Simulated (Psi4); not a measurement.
**Single-point calculation of C2H6AlN**

System: C2H6AlN.
Method: TPSSh/def2-SVPD, RKS (Psi4 1.11).

The geometry comes from this level: PBE0-D4/def2-TZVP.

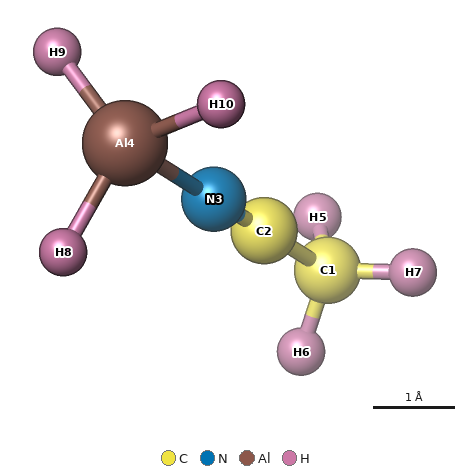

*The structure (ball-and-stick view, seen at a tilt; atoms are numbered from 1 in the order of the input). Sticks mark near contacts.*

Bond lengths as drawn: Al–H 1.60 Å, Al–N 2.02 Å, C–C 1.44 Å, C–H 1.09 Å and C–N 1.14 Å.

**The input (run.py)**
```python
import psi4

psi4.set_memory(1600000000)
psi4.set_num_threads(1)
psi4.core.set_output_file('run.log', False)

molecule = psi4.geometry("""
0 1
C     -0.999500     1.544300    -1.216600
C     -0.344500     0.533500    -0.424400
N      0.175300    -0.267700     0.204000
Al     1.099600    -1.682300     1.317900
H     -1.498900     2.258500    -0.560000
H     -1.738400     1.077100    -1.869700
H     -0.261100     2.069000    -1.825000
H      0.538100    -2.991100     0.588600
H      0.491000    -1.317100     2.752000
H      2.621300    -1.275300     1.036200
symmetry c1
""")

psi4.set_options({
    'basis': 'def2-SVPD',
    'scf_type': 'df',
    'level_shift': 0.5,
})

E = psi4.energy("tpssh", molecule=molecule)
print(f'tpssh energy: {E:.10f} Eh')
```

Machine: 1 thread of Intel Xeon (Granite Rapids), 16 GiB of memory available, shared host.

Launch command:
```bash
python run.py
```

**The program's output**
```
=> Loading Basis Set <=

    Name: DEF2-SVPD
    Role: ORBITAL
    Keyword: BASIS

         ---------------------------------------------------------
                                   SCF
                              RKS Reference
                        1 Threads,   1525 MiB Core
         ---------------------------------------------------------

  ==> Geometry <==

    Molecular point group: c1
    Full point group: C1

    Geometry (in Angstrom), charge = 0, multiplicity = 1:

       Center              X                  Y                   Z               Mass
    ------------   -----------------  -----------------  -----------------  -----------------
         C           -1.226847216157     1.887617310527    -1.481927854805    12.000000000000
         C           -0.571847216157     0.876817310527    -0.689727854805    12.000000000000
         N           -0.052047216157     0.075617310527    -0.061327854805    14.003074004430
         AL           0.872252783843    -1.338982689473     1.052572145195    26.981538530000
         H           -1.726247216157     2.601817310527    -0.825327854805     1.007825032230
         H           -1.965747216157     1.420417310527    -2.135027854805     1.007825032230
         H           -0.488447216157     2.412317310527    -2.090327854805     1.007825032230
         H            0.310752783843    -2.647782689473     0.323272145195     1.007825032230
         H            0.263652783843    -0.973782689473     2.486672145195     1.007825032230
         H            2.393952783843    -0.931982689473     0.770872145195     1.007825032230

  Running in c1 symmetry.

  Rotational constants: A =      1.57019  B =      0.06664  C =      0.06664 [cm^-1]
  Rotational constants: A =  47073.08934  B =   1997.95666  C =   1997.95173 [MHz]
  Nuclear repulsion =  131.584283528494694

  Charge       = 0
  Multiplicity = 1
  Electrons    = 38
  Nalpha       = 19
  Nbeta        = 19

  ==> Algorithm <==

  SCF Algorithm Type is DF.
  DIIS enabled.
  MOM disabled.
  Fractional occupation disabled.
  Guess Type is SAD.
  Energy threshold   = 1.00e-06
  Density threshold  = 1.00e-06
  Integral threshold = 1.00e-12

  ==> Primary Basis <==

  Basis Set: DEF2-SVPD
    Blend: DEF2-SVPD
    Number of shells: 58
    Number of basis functions: 132
    Number of Cartesian functions: 140
    Spherical Harmonics?: true
    Max angular momentum: 2

  ==> DFT Potential <==

   => LibXC <=

    Version 7.1.2

   => Composite Functional: TPSSH <=

    TPSSh Hyb-GGA Exchange-Correlation Functional

    Deriv               =              1
    GGA                 =           TRUE
    Meta                =           TRUE

    Exchange Hybrid     =           TRUE
    MP2 Hybrid          =          FALSE

   => Exchange Functionals <=

    0.9000   Tao, Perdew, Staroverov & Scuseria

   => Exact (HF) Exchange <=

    0.1000               HF

   => Correlation Functionals <=

    1.0000   Tao, Perdew, Staroverov & Scuseria

   => LibXC Density Thresholds  <==

    XC_HYB_MGGA_XC_TPSSH:  1.00E-15

   => Molecular Quadrature <=

    Radial Scheme          =       TREUTLER
    Pruning Scheme         =           NONE
    Nuclear Scheme         =       TREUTLER

    Blocking Scheme        =         OCTREE
    BS radius alpha        =              1
    Pruning alpha          =              1
    Radial Points          =             75
    Spherical Points       =            302
    Total Points           =         217705
    Total Blocks           =           1689
    Max Points             =            256
    Max Functions          =            130
    Weights Tolerance      =       1.00E-15

   => Loading Basis Set <=

    Name: (DEF2-SVPD AUX)
    Role: JKFIT
    Keyword: DF_BASIS_SCF

  ==> Integral Setup <==

  DFHelper Memory: AOs need 0.063 GiB; user supplied 0.063 GiB.
  SCF_SUBTYPE=INCORE selected. In-core MEM_DF algorithm will be used.
  Using in-core AOs.

  ==> MemDFJK: Density-Fitted J/K Matrices <==

    J tasked:                   Yes
    K tasked:                   Yes
    wK tasked:                   No
    Memory [MiB]:                64
    Algorithm:                 Core
    Schwarz Cutoff:           1E-12
    Mask sparsity (%):       3.3173
    Fitting Condition:        1E-10

   => Auxiliary Basis Set <=

  Basis Set: (DEF2-SVPD AUX)
    Blend: DEF2-UNIVERSAL-JKFIT
    Number of shells: 149
    Number of basis functions: 463
    Number of Cartesian functions: 546
    Spherical Harmonics?: true
    Max angular momentum: 4

  Cached 50.0% of DFT collocation blocks in 0.863 [GiB].

  Minimum eigenvalue in the overlap matrix is 1.5870750049E-04.
  Reciprocal condition number of the overlap matrix is 1.8557871911E-05.
    Using symmetric orthogonalization.

  ==> Pre-Iterations <==

  SCF Guess: Superposition of Atomic Densities via on-the-fly atomic UHF (no occupation information).

   -------------------------
    Irrep   Nso     Nmo
   -------------------------
     A        132     132
   -------------------------
    Total     132     132
   -------------------------

  ==> Iterations <==

                           Total Energy        Delta E     RMS |[F,P]|

   @DF-RKS iter SAD:  -376.05771822734681   -3.76058e+02   0.00000e+00
   @DF-RKS iter   1:  -376.61117803409741   -5.53460e-01   5.13033e-03 ADIIS/DIIS
   @DF-RKS iter   2:  -376.34056585610790    2.70612e-01   7.57286e-03 ADIIS/DIIS
   @DF-RKS iter   3:  -376.77262986421442   -4.32064e-01   2.97727e-03 ADIIS/DIIS
   @DF-RKS iter   4:  -376.84472964471331   -7.20998e-02   3.61916e-04 ADIIS/DIIS
   @DF-RKS iter   5:  -376.84596998720275   -1.24034e-03   6.75553e-05 DIIS
   @DF-RKS iter   6:  -376.84601767249882   -4.76853e-05   1.49417e-05 DIIS
   @DF-RKS iter   7:  -376.84601982708580   -2.15459e-06   4.52910e-06 DIIS
   @DF-RKS iter   8:  -376.84602003715224   -2.10066e-07   6.86868e-07 DIIS
  Energy and wave function converged.

  ==> Post-Iterations <==

   Electrons on quadrature grid:
      Ntotal   =   38.0000077953 ; deviation = 7.795e-06

    Orbital Energies [Eh]
    ---------------------

    Doubly Occupied:

       1A    -55.853951     2A    -14.332436     3A    -10.239176
       4A    -10.222642     5A     -4.022859     6A     -2.573768
       7A     -2.567011     8A     -2.567009     9A     -0.952687
      10A     -0.804269    11A     -0.554007    12A     -0.496500
      13A     -0.496481    14A     -0.492813    15A     -0.390923
      16A     -0.390919    17A     -0.325745    18A     -0.243324
      19A     -0.243314

    Virtual:

      20A     -0.049197    21A     -0.049190    22A     -0.019660
      23A      0.029118    24A      0.038651    25A      0.067064
      26A      0.067101    27A      0.069050    28A      0.076364
      29A      0.076424    30A      0.101486    31A      0.101487
      32A      0.108262    33A      0.117342    34A      0.117373
      35A      0.156508    36A      0.156513    37A      0.167991
      38A      0.183012    39A      0.211340    40A      0.216400
      41A      0.216502    42A      0.229849    43A      0.229915
      44A      0.234725    45A      0.270544    46A      0.270742
      47A      0.293084    48A      0.295453    49A      0.302238
      50A      0.302315    51A      0.302393    52A      0.308756
      53A      0.311993    54A      0.312034    55A      0.347600
      56A      0.360495    57A      0.360682    58A      0.374086
      59A      0.379011    60A      0.415475    61A      0.415578
      62A      0.426995    63A      0.441244    64A      0.441284
      65A      0.476423    66A      0.476548    67A      0.502708
      68A      0.502969    69A      0.519694    70A      0.536413
      71A      0.603345    72A      0.603429    73A      0.654160
      74A      0.666466    75A      0.666538    76A      0.705989
      77A      0.706002    78A      0.736831    79A      0.794890
      80A      0.795499    81A      0.850798    82A      0.863622
      83A      0.863857    84A      0.901096    85A      0.920388
      86A      0.920559    87A      0.975403    88A      0.995888
      89A      1.042309    90A      1.078261    91A      1.078637
      92A      1.146868    93A      1.147727    94A      1.272756
      95A      1.286489    96A      1.286646    97A      1.383807
      98A      1.493287    99A      1.493369   100A      1.550589
     101A      1.605437   102A      1.679840   103A      1.700147
     104A      1.700278   105A      1.728886   106A      1.738469
     107A      1.738546   108A      1.854643   109A      1.854810
     110A      1.898005   111A      1.898194   112A      1.901587
     113A      1.929957   114A      1.930046   115A      2.034749
     116A      2.054194   117A      2.111290   118A      2.111651
     119A      2.233594   120A      2.303413   121A      2.303443
     122A      2.420485   123A      2.420869   124A      2.465679
     125A      2.465810   126A      2.691930   127A      2.960793
     128A      2.960804   129A      3.069457   130A      3.069520
     131A      3.074879   132A      3.646071

    Final Occupation by Irrep:
              A
    DOCC [    19 ]
    NA   [    19 ]
    NB   [    19 ]

  @DF-RKS Final Energy:  -376.84602003715224

   => Energetics <=

    Nuclear Repulsion Energy =            131.5842835284946943
    One-Electron Energy =                -777.4712002404378381
    Two-Electron Energy =                 303.9118105167598287
    DFT Exchange-Correlation Energy =     -34.8709138419689069
    Empirical Dispersion Energy =           0.0000000000000000
    VV10 Nonlocal Energy =                  0.0000000000000000
    Total Energy =                       -376.8460200371522433

Computation Completed

Properties will be evaluated at   0.000000,   0.000000,   0.000000 [a0]

Properties computed using the SCF density matrix

 Multipole Moments:

 ------------------------------------------------------------------------------------
     Multipole            Electronic (a.u.)      Nuclear  (a.u.)        Total (a.u.)
 ------------------------------------------------------------------------------------

 L = 1.  Multiply by 2.5417464519 to convert [e a0] to [Debye]
 Dipole X            :          0.4638290           -1.9450842           -1.4812552
 Dipole Y            :         -0.7290099            3.0049627            2.2759529
 Dipole Z            :          0.5658267           -2.3539534           -1.7881267
 Magnitude           :                                                    3.2513805

 ------------------------------------------------------------------------------------

	total time  =         15 seconds =       0.25 minutes
```

**Standard output**
```
tpssh energy: -376.8460200372 Eh
```

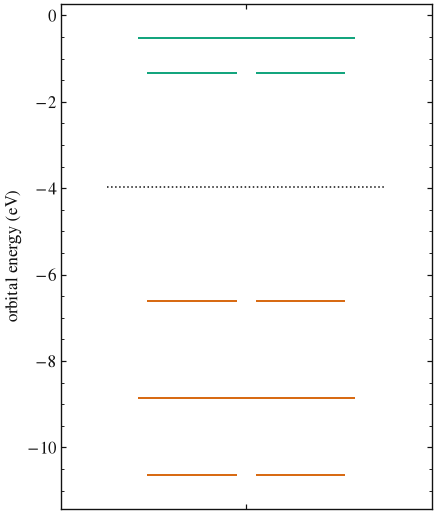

*Orbital energies near the frontier; the dotted line parts filled from empty levels, and levels within 0.02 eV of each other stand side by side.*

Highest filled −6.62 eV, lowest empty −1.34 eV, 5.28 eV apart.

**Key numbers**

```json
{"quantity": "outcome", "value": "converged"}
{"quantity": "total energy", "value": "−376.846020 hartree"}
{"quantity": "basis functions", "value": "132"}
{"quantity": "HOMO", "value": "−6.62 eV"}
{"quantity": "LUMO", "value": "−1.34 eV"}
{"quantity": "dipole moment", "value": "8.26 D"}
{"quantity": "wall time", "value": "16 s"}
{"quantity": "peak memory", "value": "1.1 GiB"}
```
